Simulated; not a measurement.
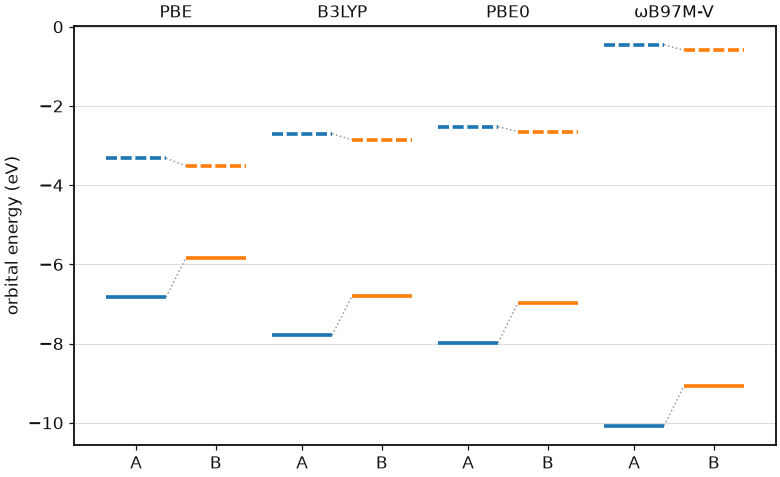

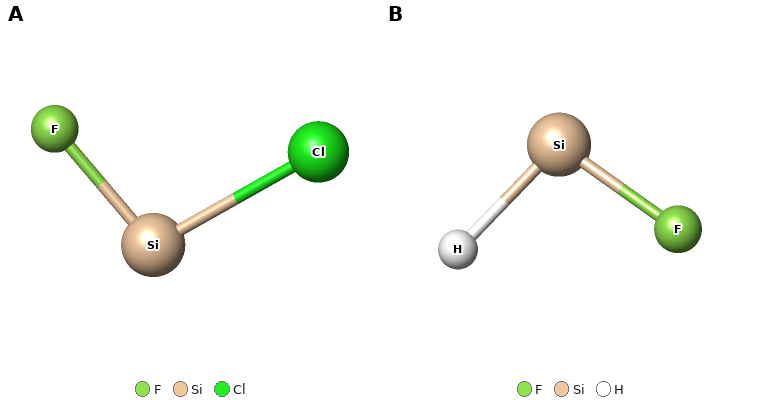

One change: A, SiClF (SMILES F[Si]Cl), becomes B, SiHF (SMILES F[SiH]). Cl on Si is replaced by H. HOMO (solid) and LUMO (dashed) computed in def2-TZVPP at PBE0-D4/def2-TZVP geometries, both minima by their frequencies, gas phase.

What does the change do to HOMO and LUMO?

PBE: the HOMO rises by 1.00 eV, the LUMO falls by 0.20 eV, and the separation goes from 3.51 to 2.31 eV. B3LYP: the HOMO rises by 0.99 eV, the LUMO falls by 0.15 eV, and the separation goes from 5.09 to 3.95 eV. PBE0: the HOMO rises by 1.02 eV, the LUMO falls by 0.13 eV, and the separation goes from 5.46 to 4.32 eV. ωB97M-V: the HOMO rises by 1.01 eV, the LUMO falls by 0.14 eV, and the separation goes from 9.62 to 8.47 eV.

Do the functionals agree on the effect?

They agree on the direction for both levels; the HOMO shift lies between 0.99 and 1.02 eV and the LUMO shift between −0.20 and −0.13 eV, while the separations themselves differ by up to 6.2 eV between functionals.
